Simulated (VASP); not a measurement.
# Electron bands of MoS₂, by element

MoS₂ (space group R3m, No. 160); a = 3.126 Å and c = 17.867 Å. Calculated in VASP with the LDA functional (8 × 8 × 8 k-points). The size of the dots shows how much of each state lies on each element, as shares of the weight projected on atoms.

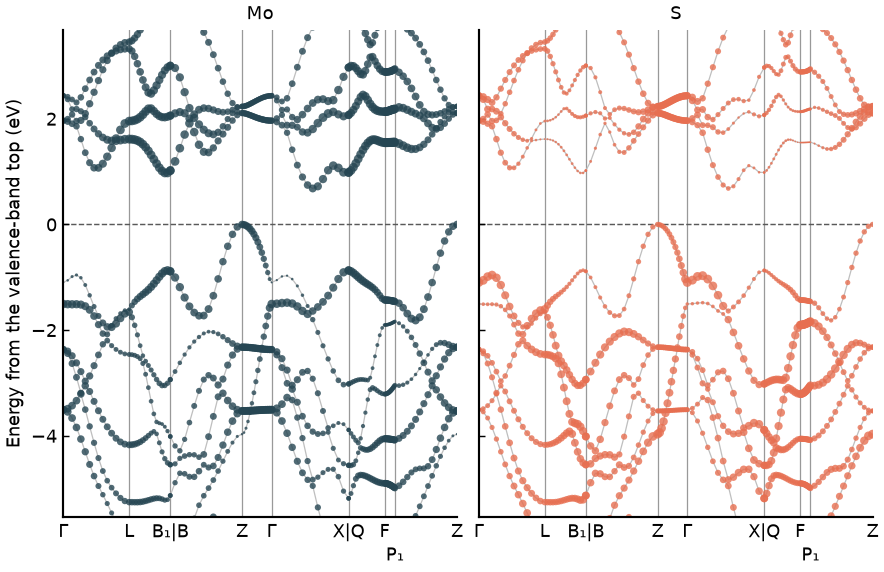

At the valence-band top, at Z, 67 % of the weight lies on Mo and 33 % on S. At the conduction-band bottom, between X and Γ (about 47 % of the way from X), 74 % of the weight lies on Mo and 26 % on S. On the lines shown, the highest filled state is at Z, the lowest empty one between X and Γ (about 47 % of the way from X). The gap between them is 0.68 eV and indirect; the smallest vertical gap is 1.84 eV, between B₁ and L (about 7 % of the way from B₁). LDA as a rule gives too small a gap, so the measured one is probably larger. Spin–orbit coupling isn't included.

Measured cost: 3.9 min on 1 MPI rank of AMD EPYC 9R14 (Zen 4), shared host (VASP, SCF and bands, LDA, MoS2, 3 atoms, k-mesh 8×8×8, cutoff 400 eV).
